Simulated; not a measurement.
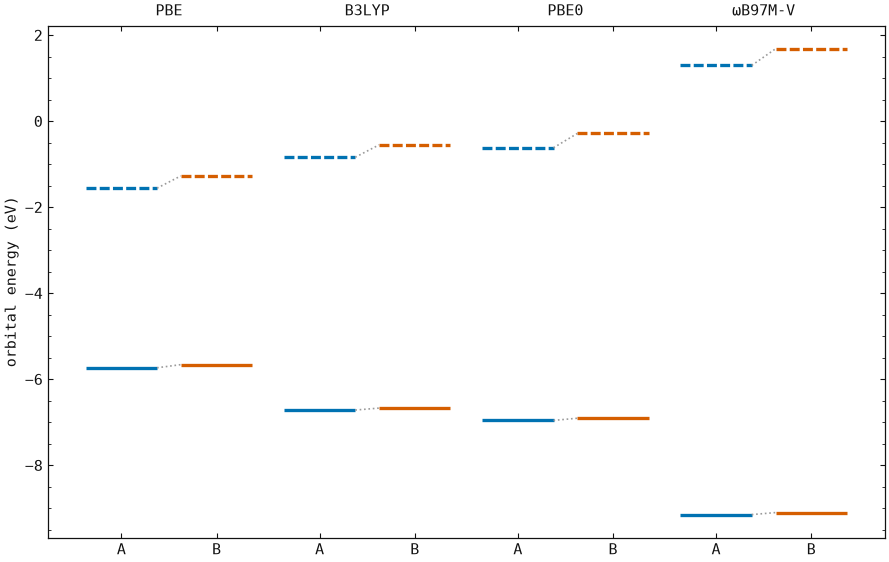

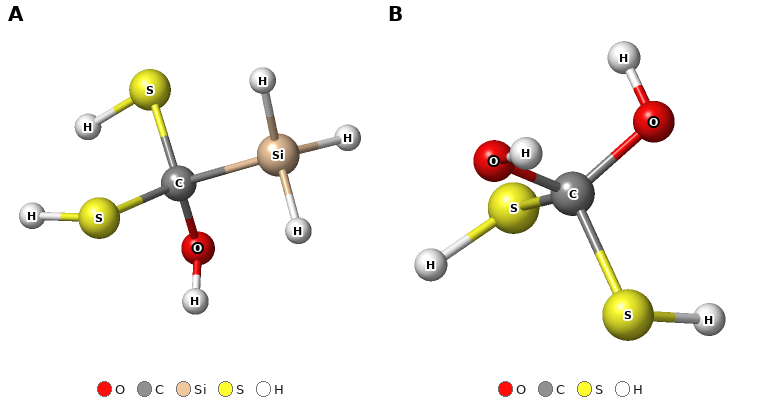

One change: A, CH₆OS₂Si (SMILES OC([SiH3])(S)S), becomes B, CH₄O₂S₂ (SMILES OC(O)(S)S). SiH₃ on C is replaced by OH. HOMO (solid) and LUMO (dashed) computed in def2-TZVPP at PBE0-D4/def2-TZVP geometries, both minima by their frequencies, gas phase. Empty levels above zero depend strongly on the basis.

Question: What does the change do to HOMO and LUMO?

Answer: PBE: the HOMO rises by 0.07 eV, the LUMO rises by 0.29 eV, and the separation goes from 4.18 to 4.39 eV. B3LYP: the HOMO rises by 0.05 eV, the LUMO rises by 0.29 eV, and the separation goes from 5.88 to 6.12 eV. PBE0: the HOMO rises by 0.05 eV, the LUMO rises by 0.33 eV, and the separation goes from 6.34 to 6.62 eV. ωB97M-V: the HOMO rises by 0.05 eV, the LUMO rises by 0.39 eV, and the separation goes from 10.44 to 10.78 eV.

Question: Do the functionals agree on the effect?

Answer: They agree on the direction for both levels; the HOMO shift lies between 0.05 and 0.07 eV and the LUMO shift between 0.29 and 0.39 eV, while the separations themselves differ by up to 6.4 eV between functionals.
